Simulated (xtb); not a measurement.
## Run report: C2H10Ge2S, single-point calculation

C2H10Ge2S, SMILES CS[CH]([GeH3])[GeH3], computed with GFN2-xTB (xtb 6.7.1).

The geometry comes from this level: GFN2-xTB.

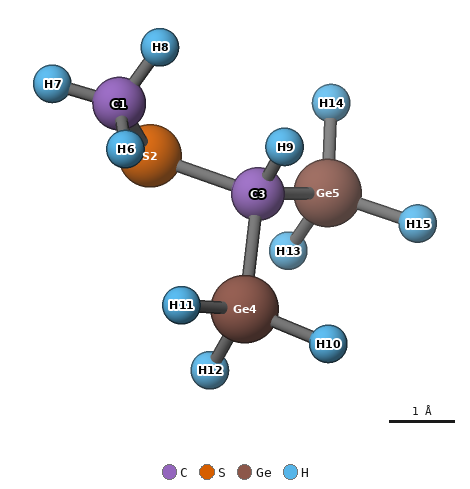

*The structure as given in the input (ball-and-stick view, seen at a tilt; atoms are numbered from 1 in the order of the input). Sticks mark near contacts.*

Bond lengths as drawn: C–Ge 1.97 Å, C–H 1.09 Å, C–S 1.81 to 1.83 Å and Ge–H 1.49 to 1.50 Å.

### Input file (mol.coord)
```
$coord
     -2.057911749717     -4.181548174049     -0.585153694490  c
     -2.032211474423     -0.986493728838     -1.821185758086  s
     -0.063305825175      0.541878966236      0.579182159937  c
      3.482481788767      0.195832318295     -0.494333456941  ge
     -1.244894879120      4.065632373565      0.821274973762  ge
     -0.125855759900     -4.833919426793     -0.324277002986  h
     -3.015341490759     -5.348265083393     -1.973233122073  h
     -3.084694439533     -4.219607258199      1.193607712097  h
     -0.440325084299     -0.414587014482      2.364878861402  h
      5.296864532804      1.185047252753      1.445470409987  h
      4.097757717684     -2.529681876730     -0.956409288934  h
      3.867778048317      1.588654958450     -2.910197129185  h
     -0.978708057205      5.361814419707     -1.664206208913  h
     -3.966157190365      4.087779963745      1.576050485199  h
      0.264504965664      5.487481206995      2.748493264701  h
$end
```

Hardware: 1 thread of Intel Xeon @ 2.50GHz (Skylake/Cascade Lake), 189 GiB of memory available, shared host.

Run as:
```bash
xtb --sp -c 0 --gfn 2 --iterations 12 -- mol.coord > mol.out
```

### The program's output
```
* xtb version 6.7.1
   ID    Z sym.   atoms
    1    6 c      1, 3
    2   16 s      2
    3   32 ge     4, 5
    4    1 h      6-15

           -------------------------------------------------
          |                Calculation Setup                |
           -------------------------------------------------

          program call               : xtb --sp -c 0 --gfn 2 --iterations 12 -- mol.coord
          coordinate file            : mol.coord
          omp threads                :                     1

           -------------------------------------------------
          |                 G F N 2 - x T B                 |
           -------------------------------------------------

      * Hamiltonian:
        H0-scaling (s, p, d)           1.850000    2.230000    2.230000
        zeta-weighting                 0.500000
      * Dispersion:
        s8                             2.700000
        a1                             0.520000
        a2                             5.000000
        s9                             5.000000
      * Repulsion:
        kExp                           1.500000    1.000000
        rExp                           1.000000
      * Coulomb:
        alpha                          2.000000
        third order                    shell-resolved
        anisotropic                    true
        a3                             3.000000
        a5                             4.000000
        cn-shift                       1.200000
        cn-exp                         4.000000
        max-rad                        5.000000

          ...................................................
          :                      SETUP                      :
          :.................................................:
          :  # basis functions                  48          :
          :  # atomic orbitals                  45          :
          :  # shells                           23          :
          :  # electrons                        32          :
          :  max. iterations                    12          :
          :  Hamiltonian                  GFN2-xTB          :
          :  restarted?                      false          :
          :  GBSA solvation                  false          :
          :  PC potential                    false          :
          :  electronic temp.          300.0000000     K    :
          :  accuracy                    1.0000000          :
          :  -> integral cutoff          0.2500000E+02      :
          :  -> integral neglect         0.1000000E-07      :
          :  -> SCF convergence          0.1000000E-05 Eh   :
          :  -> wf. convergence          0.1000000E-03 e    :
          :  Broyden damping             0.4000000          :
          :  net charge                          0          :
          :  unpaired electrons                  0          :
          ...................................................

 iter      E             dE          RMSdq      gap      omega  full diag
   1    -16.4997152 -0.164997E+02  0.577E+00    4.77       0.0  T
   2    -16.5338434 -0.341281E-01  0.704E+00    4.23       1.0  T
   3    -16.5462666 -0.124233E-01  0.649E+00    4.24       1.0  T
   4    -16.5587569 -0.124903E-01  0.216E+00    4.03       1.0  T
   5    -16.5726015 -0.138446E-01  0.731E-01    4.05       1.0  T
   6    -16.5735864 -0.984892E-03  0.207E-01    4.08       1.0  T
   7    -16.5736992 -0.112780E-03  0.103E-01    4.09       1.0  T
   8    -16.5737116 -0.124173E-04  0.381E-02    4.09       1.0  T
   9    -16.5737136 -0.198446E-05  0.195E-02    4.09       1.3  T
  10    -16.5737141 -0.549452E-06  0.735E-03    4.09       3.5  T
  11    -16.5737141 -0.439903E-07  0.277E-03    4.09       9.3  T
  12    -16.5737142 -0.839536E-08  0.584E-04    4.09      44.2  T

   *** convergence criteria satisfied after 12 iterations ***

         #    Occupation            Energy/Eh            Energy/eV
      -------------------------------------------------------------
         1        2.0000           -0.7116706             -19.3655
       ...           ...                  ...                  ...
        10        2.0000           -0.4585253             -12.4771
        11        2.0000           -0.4496300             -12.2351
        12        2.0000           -0.4460128             -12.1366
        13        2.0000           -0.4404687             -11.9858
        14        2.0000           -0.4322271             -11.7615
        15        2.0000           -0.4263414             -11.6013
        16        2.0000           -0.3556989              -9.6791 (HOMO)
        17                         -0.2055454              -5.5932 (LUMO)
        18                         -0.1594272              -4.3382
        19                         -0.1341779              -3.6512
        20                         -0.1263344              -3.4377
        21                         -0.1202709              -3.2727
       ...                                ...                  ...
        45                          1.3696917              37.2712
      -------------------------------------------------------------
                  HL-Gap            0.1501535 Eh            4.0859 eV
             Fermi-level           -0.2806222 Eh           -7.6361 eV

 SCC (total)                   0 d,  0 h,  0 min,  0.098 sec
 SCC setup                      ...        0 min,  0.000 sec (  0.181%)
 Dispersion                     ...        0 min,  0.000 sec (  0.156%)
 classical contributions        ...        0 min,  0.000 sec (  0.042%)
 integral evaluation            ...        0 min,  0.017 sec ( 17.640%)
 iterations                     ...        0 min,  0.045 sec ( 45.762%)
 molecular gradient             ...        0 min,  0.035 sec ( 35.887%)
 printout                       ...        0 min,  0.000 sec (  0.301%)

         :::::::::::::::::::::::::::::::::::::::::::::::::::::
         ::                     SUMMARY                     ::
         :::::::::::::::::::::::::::::::::::::::::::::::::::::
         :: total energy             -16.437297706609 Eh    ::
         :: gradient norm              0.000426477338 Eh/a0 ::
         :: HOMO-LUMO gap              4.085884730586 eV    ::
         ::.................................................::
         :: SCC energy               -16.573680012757 Eh    ::
         :: -> isotropic ES            0.000503220302 Eh    ::
         :: -> anisotropic ES          0.001625950384 Eh    ::
         :: -> anisotropic XC          0.009687798515 Eh    ::
         :: -> dispersion             -0.011606600479 Eh    ::
         :: repulsion energy           0.136382306148 Eh    ::
         :: add. restraining           0.000000000000 Eh    ::
         :: total charge              -0.000000000000 e     ::
         :::::::::::::::::::::::::::::::::::::::::::::::::::::

           -------------------------------------------------
          |                Property Printout                |
           -------------------------------------------------

    * Orbital Energies and Occupations

         #    Occupation            Energy/Eh            Energy/eV
      -------------------------------------------------------------
         1        2.0000           -0.7116706             -19.3655
       ...           ...                  ...                  ...
         4        2.0000           -0.6081794             -16.5494
         5        2.0000           -0.5666956             -15.4206
         6        2.0000           -0.5081672             -13.8279
         7        2.0000           -0.5048259             -13.7370
         8        2.0000           -0.4957327             -13.4896
         9        2.0000           -0.4621077             -12.5746
        10        2.0000           -0.4585253             -12.4771
        11        2.0000           -0.4496300             -12.2351
        12        2.0000           -0.4460128             -12.1366
        13        2.0000           -0.4404687             -11.9858
        14        2.0000           -0.4322271             -11.7615
        15        2.0000           -0.4263414             -11.6013
        16        2.0000           -0.3556989              -9.6791 (HOMO)
        17                         -0.2055454              -5.5932 (LUMO)
        18                         -0.1594272              -4.3382
        19                         -0.1341779              -3.6512
        20                         -0.1263344              -3.4377
        21                         -0.1202709              -3.2727
        22                         -0.1085125              -2.9528
        23                         -0.0910562              -2.4778
        24                         -0.0719569              -1.9580
        25                         -0.0160820              -0.4376
        26                         -0.0031201              -0.0849
        27                          0.0106436               0.2896
       ...                                ...                  ...
        45                          1.3696917              37.2712
      -------------------------------------------------------------
                  HL-Gap            0.1501535 Eh            4.0859 eV
             Fermi-level           -0.2806222 Eh           -7.6361 eV

     #   Z          covCN         q      C6AA      α(0)
     1   6 c        3.744    -0.044    21.438     6.605
     2  16 s        2.263    -0.213   150.152    20.624
     3   6 c        3.666    -0.063    21.981     6.723
     4  32 ge       3.927     0.111   169.368    23.353
     5  32 ge       3.946     0.110   169.381    23.354
     6   1 h        0.925     0.051     2.312     2.378
     7   1 h        0.925     0.058     2.221     2.330
     8   1 h        0.925     0.046     2.369     2.407
     9   1 h        0.925     0.027     2.633     2.538
    10   1 h        0.938    -0.022     3.460     2.908
    11   1 h        0.938    -0.022     3.459     2.908
    12   1 h        0.940    -0.010     3.228     2.809
    13   1 h        0.940    -0.006     3.162     2.780
    14   1 h        0.939    -0.006     3.168     2.783
    15   1 h        0.938    -0.017     3.368     2.869

 Mol. C6AA /au·bohr⁶  :       4157.030448
 Mol. C8AA /au·bohr⁸  :     196931.616838
 Mol. α(0) /au        :        107.369173

Wiberg/Mayer (AO) data.
largest (>0.10) Wiberg bond orders for each atom

 ---------------------------------------------------------------------------
     #   Z sym  total        # sym  WBO       # sym  WBO       # sym  WBO
 ---------------------------------------------------------------------------
     1   6 c    3.980 --     2 s    1.006     8 h    0.985     7 h    0.980
                             6 h    0.977
     2  16 s    2.137 --     1 c    1.006     3 c    1.003
     3   6 c    3.956 --     2 s    1.003     9 h    0.956     4 ge   0.865
                             5 ge   0.858
     4  32 ge   3.510 --    12 h    0.867     3 c    0.865    11 h    0.857
                            10 h    0.855
     5  32 ge   3.485 --    13 h    0.866    15 h    0.858     3 c    0.858
                            14 h    0.857
     6   1 h    0.997 --     1 c    0.977
     7   1 h    0.996 --     1 c    0.980
     8   1 h    0.998 --     1 c    0.985
     9   1 h    0.999 --     3 c    0.956
    10   1 h    0.999 --     4 ge   0.855
    11   1 h    0.997 --     4 ge   0.857
    12   1 h    1.000 --     4 ge   0.867
    13   1 h    1.000 --     5 ge   0.866
    14   1 h    0.997 --     5 ge   0.857
    15   1 h    0.997 --     5 ge   0.858
 ---------------------------------------------------------------------------

Topologies differ in total number of bonds
Writing topology from bond orders to xtbtopo.mol

molecular dipole:
                 x           y           z       tot (Debye)
 q only:        0.228      -0.068       0.371
   full:        0.139      -0.510       0.620       2.072
molecular quadrupole (traceless):
                xx          xy          yy          xz          yz          zz
 q only:       -1.306       0.637       3.664      -1.423      -0.012      -2.358
  q+dip:       -3.005       3.336       2.843      -1.748      -1.308       0.162
   full:       -2.622       2.347       3.973      -1.894      -0.872      -1.351

           -------------------------------------------------
          | TOTAL ENERGY              -16.437297706609 Eh   |
          | GRADIENT NORM               0.000426477338 Eh/α |
          | HOMO-LUMO GAP               4.085884730586 eV   |
           -------------------------------------------------

------------------------------------------------------------------------
------------------------------------------------------------------------
 total:
 *  cpu-time:     0 d,  0 h,  0 min,  0.058 sec
 * ratio c/w:     0.303 speedup
 SCF:
 *  cpu-time:     0 d,  0 h,  0 min,  0.032 sec
 * ratio c/w:     0.324 speedup
```

### Standard error
```
normal termination of xtb
```

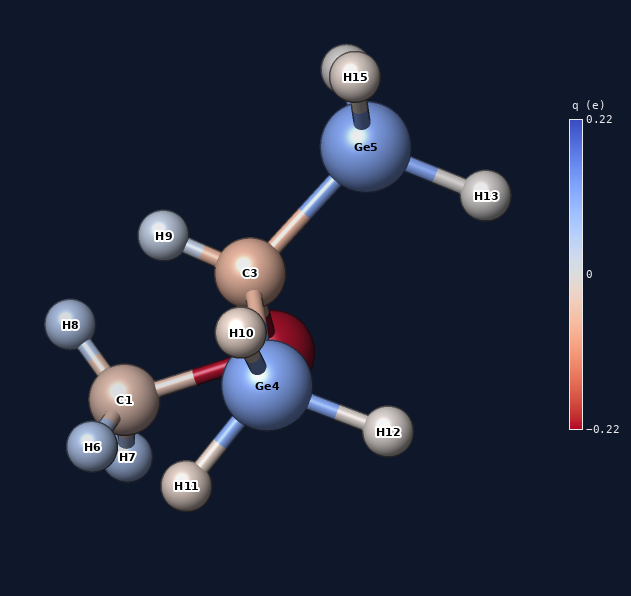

*Mulliken charges, as the colour of each atom (ball-and-stick view, seen at a tilt; atoms are numbered from 1 in the order of the input).*

By element: C −0.06 to −0.04, S −0.21, Ge +0.11 and H −0.02 to +0.06 e.

### Results in brief

```json
{"quantity": "outcome", "value": "converged"}
{"quantity": "electrons treated", "value": "32"}
{"quantity": "total energy", "value": "−16.437298 hartree"}
{"quantity": "dispersion energy", "value": "−0.011607 hartree"}
{"quantity": "basis functions", "value": "48"}
{"quantity": "HOMO", "value": "−9.68 eV"}
{"quantity": "LUMO", "value": "−5.59 eV"}
{"quantity": "dipole moment", "value": "2.07 D"}
{"quantity": "peak memory", "value": "0.071 GiB"}
```

### Notes

Settings noted for this run: method = gfn2-xtb; task = energy; x = {"max_iter": 12}.
